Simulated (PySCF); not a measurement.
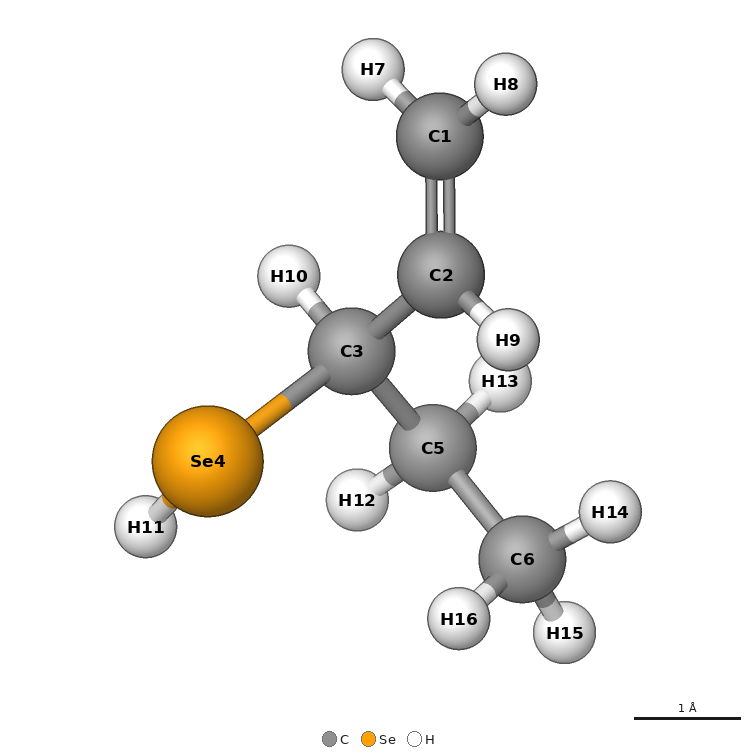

Atoms carry their numbers in the input. Geometry: an end point of a reaction path computed with GFN2-xTB.

Give these bond angles: C1–C2–C3, C2–C1–H7, C2–C1–H8, C2–C3–H10, C3–C2–H9, C3–C5–H12, Se4–C3–C5, Se4–C3–H10, C5–C6–H15, C5–C6–H16, C6–C5–H12, C6–C5–H13.

```json
{"angle": "C1–C2–C3", "degrees": "123.8"}
{"angle": "C2–C1–H7", "degrees": "121.8"}
{"angle": "C2–C1–H8", "degrees": "121.9"}
{"angle": "C2–C3–H10", "degrees": "110.0"}
{"angle": "C3–C2–H9", "degrees": "115.8"}
{"angle": "C3–C5–H12", "degrees": "108.4"}
{"angle": "Se4–C3–C5", "degrees": "110.9"}
{"angle": "Se4–C3–H10", "degrees": "104.4"}
{"angle": "C5–C6–H15", "degrees": "110.0"}
{"angle": "C5–C6–H16", "degrees": "110.3"}
{"angle": "C6–C5–H12", "degrees": "109.1"}
{"angle": "C6–C5–H13", "degrees": "109.5"}
```

Time and hardware: the PBE0/pcSseg-1 NMR shielding run behind this (16 atoms in its input) took 19 s (wall time) on one thread of Intel Xeon Platinum 8581C, with a peak memory of 0.91 GiB. The host was shared with other jobs, which can slow a run.
